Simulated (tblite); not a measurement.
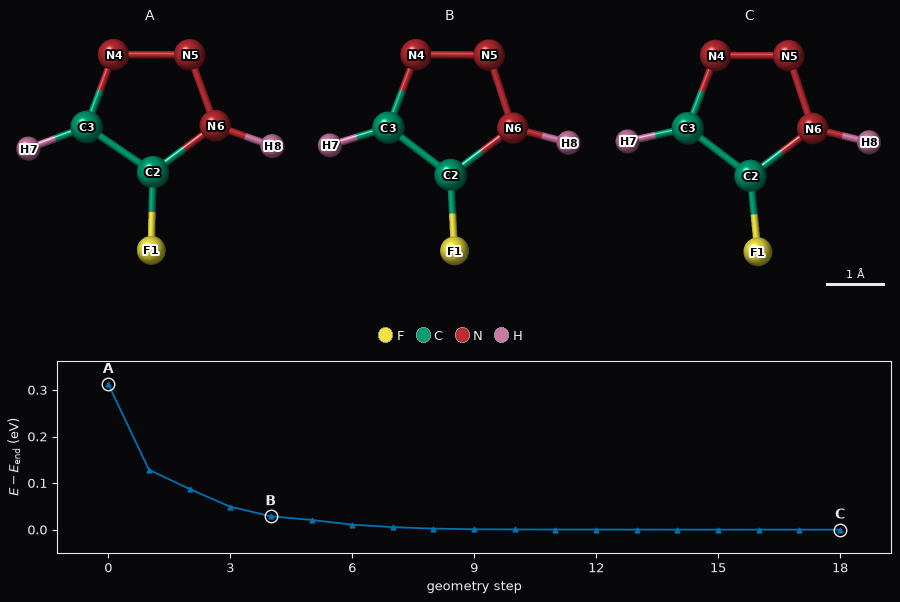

Frames of a relaxation of C₂H₂FN₃, marked on the history of the run. Style: ball-and-stick. Shown face on.

Method: tblite 0.8.0, GFN2-xTB geometry optimisation, gas phase. 

Q: Describe the path.

A: The atom that moves furthest after the best rigid fit is H7 (0.13 Å). By element the largest moves are H 0.13 Å, F 0.12 Å, C 0.08 Å, N 0.07 Å. Near-neighbour distances that change, for instance: N4–N5 1.323 → 1.271 Å, N6–H8 1.055 → 1.009 Å, F1–C2 1.357 → 1.324 Å, C2–C3 1.400 → 1.373 Å. Among the angles between lasting bonds that change: F1–C2–C3 123.3° → 133.2°, N5–N6–H8 130.1° → 122.4°, N4–C3–H7 130.3° → 122.8°. After 18 geometry steps the energy has fallen by 0.313 eV. The run took 0.04 s on 1 thread of Arm Neoverse V2, on a shared host. From step 0 to 4: H8 moves most (0.09 Å), energy −0.284 eV. From step 4 to 18: H7 moves most (0.08 Å), energy −0.029 eV.

```tsv
step	E − E(0), eV
0	0.0000
1	-0.1839
2	-0.2254
3	-0.2634
4	-0.2839
5	-0.2919
6	-0.3020
7	-0.3073
8	-0.3105
9	-0.3118
10	-0.3122
11	-0.3124
12	-0.3125
13	-0.3126
14	-0.3126
15	-0.3127
16	-0.3127
17	-0.3127
18	-0.3127
```
